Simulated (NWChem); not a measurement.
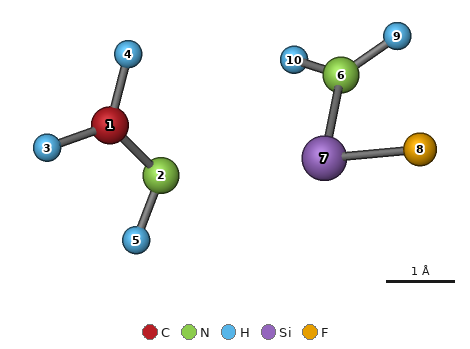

Fig. 1: The structure (ball-and-stick view, seen at a tilt; atoms are numbered from 1 in the order of the input). Bond lengths as drawn: C–H 1.09 to 1.10 Å, C–N 1.26 Å, F–Si 1.62 Å, H–N 1.01 to 1.02 Å and N–Si 1.70 Å.

**Single-point calculation, with input and output: CH$_{5}$FN$_{2}$Si**

The run: single-point calculation of CH$_{5}$FN$_{2}$Si. Method and program: SVWN5/STO-3G, RKS (NWChem 7.3.0).

Input file
```
start m1
memory stack 880 mb heap 220 mb global 1100 mb
charge 0

geometry units angstroms noautosym nocenter noautoz
   C       -0.037200      -0.386520       0.038000
   N        0.623200       0.654280      -0.225900
   H       -1.090200      -0.400620       0.342700
   H        0.457500      -1.356920      -0.036200
   H        0.046700       1.489780      -0.118600
   N        2.233280      -0.834740      -2.598330
   Si       0.856790      -0.239700      -3.403420
   F        1.328520      -0.525910      -4.928820
   H        3.045700      -1.228270      -3.052150
   H        2.313010      -0.825570      -1.593340
end

basis spherical bse
   * library STO-3G
end

dft
   xc slater vwn_5
   grid fine
   convergence energy 1e-08
   iterations 100
   mulliken
   print low
end

task dft energy
```

Run on 1 thread of Intel Xeon (Granite Rapids), 16 GiB of memory available, shared host.

Command:
```bash
nwchem m1.nw > m1.out
```

The program's output
```
Northwest Computational Chemistry Package (NWChem) 7.3.0
             --------------------------------------------------------

           Job information
           ---------------

    nwchem branch   = 7.3.0
    use scalapack   = T
    input           = m1.nw
    prefix          = m1.
    data base       = ./m1.db
    status          = startup
    nproc           =        1

           Memory information
           ------------------

    heap     =     28835840 doubles =      220.0 Mbytes
    stack    =    115343357 doubles =      880.0 Mbytes
    global   =    144179200 doubles =     1100.0 Mbytes (distinct from heap & stack)
    total    =    288358397 doubles =     2200.0 Mbytes
    verify   = yes
    hardfail = no

           Directory information
           ---------------------

  0 permanent = .
  0 scratch   = .

                                NWChem Input Module
                                -------------------

 Scaling coordinates for geometry "geometry" by  1.889725989
 (inverse scale =  0.529177249)

                             Geometry "geometry" -> ""
                             -------------------------

 Output coordinates in angstroms (scale by  1.889725989 to convert to a.u.)

  No.       Tag          Charge          X              Y              Z
 ---- ---------------- ---------- -------------- -------------- --------------
    1 C                    6.0000    -0.03720000    -0.38652000     0.03800000
    2 N                    7.0000     0.62320000     0.65428000    -0.22590000
    3 H                    1.0000    -1.09020000    -0.40062000     0.34270000
    4 H                    1.0000     0.45750000    -1.35692000    -0.03620000
    5 H                    1.0000     0.04670000     1.48978000    -0.11860000
    6 N                    7.0000     2.23328000    -0.83474000    -2.59833000
    7 Si                  14.0000     0.85679000    -0.23970000    -3.40342000
    8 F                    9.0000     1.32852000    -0.52591000    -4.92882000
    9 H                    1.0000     3.04570000    -1.22827000    -3.05215000
   10 H                    1.0000     2.31301000    -0.82557000    -1.59334000

      Atomic Mass
      -----------

      C                 12.000000
      N                 14.003070
      H                  1.007825
      Si                27.976930
      F                 18.998400

 Effective nuclear repulsion energy (a.u.)     205.9932234479

            Nuclear Dipole moment (a.u.)
            ----------------------------
        X                 Y               Z
 ---------------- ---------------- ----------------
    91.6453042750   -26.4428034774  -219.2204223052

            XYZ format geometry
            -------------------
    10
 geometry
 C                    -0.03720000    -0.38652000     0.03800000
 N                     0.62320000     0.65428000    -0.22590000
 H                    -1.09020000    -0.40062000     0.34270000
 H                     0.45750000    -1.35692000    -0.03620000
 H                     0.04670000     1.48978000    -0.11860000
 N                     2.23328000    -0.83474000    -2.59833000
 Si                    0.85679000    -0.23970000    -3.40342000
 F                     1.32852000    -0.52591000    -4.92882000
 H                     3.04570000    -1.22827000    -3.05215000
 H                     2.31301000    -0.82557000    -1.59334000

 ==============================================================================
                                internuclear distances
 ------------------------------------------------------------------------------
       center one      |      center two      | atomic units |  angstroms
 ------------------------------------------------------------------------------
    2 N                |   1 C                |     2.38213  |     1.26057
    3 H                |   1 C                |     2.07169  |     1.09629
    4 H                |   1 C                |     2.06310  |     1.09175
    5 H                |   2 N                |     1.92893  |     1.02075
    7 Si               |   6 N                |     3.21640  |     1.70205
    8 F                |   7 Si               |     3.06537  |     1.62213
    9 H                |   6 N                |     1.90932  |     1.01037
   10 H                |   6 N                |     1.90520  |     1.00819
 ------------------------------------------------------------------------------
                         number of included internuclear distances:          8
 ==============================================================================

 ==============================================================================
                                 internuclear angles
 ------------------------------------------------------------------------------
        center 1       |       center 2       |       center 3       |  degrees
 ------------------------------------------------------------------------------
    2 N                |   1 C                |   3 H                |   124.89
    2 N                |   1 C                |   4 H                |   118.83
    3 H                |   1 C                |   4 H                |   116.28
    1 C                |   2 N                |   5 H                |   110.97
    7 Si               |   6 N                |   9 H                |   125.03
    7 Si               |   6 N                |  10 H                |   122.16
    9 H                |   6 N                |  10 H                |   112.81
    6 N                |   7 Si               |   8 F                |    98.51
 ------------------------------------------------------------------------------
                            number of included internuclear angles:          8
 ==============================================================================

 Summary of "ao basis" -> "" (spherical)
 ------------------------------------------------------------------------------
       Tag                 Description            Shells   Functions and Types
 ---------------- ------------------------------  ------  ---------------------
 *                           STO-3G                   on all atoms

                                 NWChem DFT Module
                                 -----------------

                      Basis "ao basis" -> "ao basis" (spherical)
                      -----
  [basis functions not shown]

 Summary of "ao basis" -> "ao basis" (spherical)
 ------------------------------------------------------------------------------
       Tag                 Description            Shells   Functions and Types
 ---------------- ------------------------------  ------  ---------------------
 C                           STO-3G                  3        5   2s1p
 N                           STO-3G                  3        5   2s1p
 H                           STO-3G                  1        1   1s
 Si                          STO-3G                  5        9   3s2p
 F                           STO-3G                  3        5   2s1p

  Caching 1-el integrals
   Time after variat. SCF:      0.1

     ---------------------------------------------
      Total Density - Mulliken Population Analysis
     ---------------------------------------------

    Atom       Charge   Shell Charges
 -----------   ------   -------------------------------------------------------
    1 C    6     5.61   1.99  1.22  2.39
    2 N    7     7.71   2.00  1.70  4.02
    3 H    1     0.96   0.96
    4 H    1     0.95   0.95
    5 H    1     0.77   0.77
    6 N    7     7.91   2.00  1.62  4.30
    7 Si  14    12.99   2.00  2.00  5.88  1.77  1.35
    8 F    9     9.62   2.00  1.95  5.67
    9 H    1     0.75   0.75
   10 H    1     0.74   0.74
   Time prior to 1st pass:      0.1

           Memory utilization after 1st SCF pass:
           Heap Space remaining (MW):        0.00                 593
          Stack Space remaining (MW):      115.34           115342924

   convergence    iter        energy       DeltaE   RMS-Dens  Diis-err    time
 ---------------- ----- ----------------- --------- --------- ---------  ------
 d= 0,ls=0.0,diis     1   -529.8210570234 -7.36D+02  1.33D-01  1.09D+00     0.4
 d= 0,ls=0.0,diis     2   -524.4800312826  5.34D+00  1.22D-01  2.62D+01     0.6
 d= 0,ls=0.0,diis     3   -529.5386660695 -5.06D+00  5.18D-02  2.95D+00     0.7
 d= 0,ls=0.0,diis     4   -529.9989329446 -4.60D-01  1.51D-02  1.07D-01     0.9
 d= 0,ls=0.0,diis     5   -530.0090637174 -1.01D-02  7.72D-03  5.61D-02     1.1
  Resetting Diis
 d= 0,ls=0.0,diis     6   -530.0171293575 -8.07D-03  2.42D-03  4.28D-03     1.2
 d= 0,ls=0.0,diis     7   -530.0178898608 -7.61D-04  9.85D-04  1.25D-04     1.4
 d= 0,ls=0.0,diis     8   -530.0178227758  6.71D-05  6.75D-04  5.11D-04     1.6
 d= 0,ls=0.0,diis     9   -530.0179107337 -8.80D-05  1.18D-04  1.37D-05     1.8
 d= 0,ls=0.0,diis    10   -530.0179125799 -1.85D-06  3.95D-05  1.77D-06     2.0
 d= 0,ls=0.0,diis    11   -530.0179128754 -2.95D-07  3.50D-06  1.06D-08     2.1
 d= 0,ls=0.0,diis    12   -530.0179128771 -1.76D-09  8.51D-07  1.44D-10     2.3

         Total DFT energy =     -530.017912877120
      One electron energy =    -1150.080220106523
           Coulomb energy =      463.685804905034
    Exchange-Corr. energy =      -49.616721123504
 Nuclear repulsion energy =      205.993223447874

 Numeric. integr. density =       48.000006291236

     Total iterative time =      2.2s

     ---------------------------------------------
      Total Density - Mulliken Population Analysis
     ---------------------------------------------

    Atom       Charge   Shell Charges
 -----------   ------   -------------------------------------------------------
    1 C    6     6.09   1.99  1.16  2.94
    2 N    7     7.30   1.99  1.69  3.62
    3 H    1     0.91   0.91
    4 H    1     0.90   0.90
    5 H    1     0.80   0.80
    6 N    7     7.57   1.99  1.52  4.05
    7 Si  14    13.61   2.00  1.99  5.86  1.78  1.97
    8 F    9     9.20   2.00  1.96  5.24
    9 H    1     0.82   0.82
   10 H    1     0.80   0.80

     -------------------------------------------
      Total Density - Lowdin Population Analysis
     -------------------------------------------

    Atom       Charge   Shell Charges
 -----------   ------   -------------------------------------------------------
    1 C    6     6.05   1.98  1.05  3.02
    2 N    7     7.18   1.99  1.51  3.68
    3 H    1     0.95   0.95
    4 H    1     0.94   0.94
    5 H    1     0.87   0.87
    6 N    7     7.38   1.99  1.32  4.07
    7 Si  14    13.74   2.00  1.99  5.80  1.77  2.17
    8 F    9     9.15   2.00  1.90  5.25
    9 H    1     0.88   0.88
   10 H    1     0.86   0.86

 Task  times  cpu:        2.3s     wall:        2.3s
 Total times  cpu:        2.3s     wall:        2.3s
```

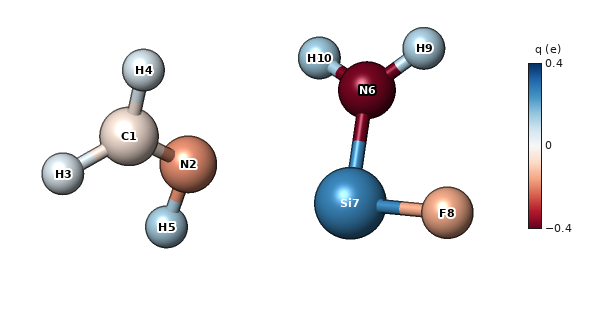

Fig. 2: Löwdin charges, as the colour of each atom (ball-and-stick view, seen at a tilt; atoms are numbered from 1 in the order of the input). By element: C −0.05, N −0.38 to −0.18, H +0.05 to +0.14, Si +0.26 and F −0.15 e.

Key numbers

- outcome: converged
- total energy: −530.017913 hartree
- wall time: 2.9 s
- peak memory: 0.11 GiB
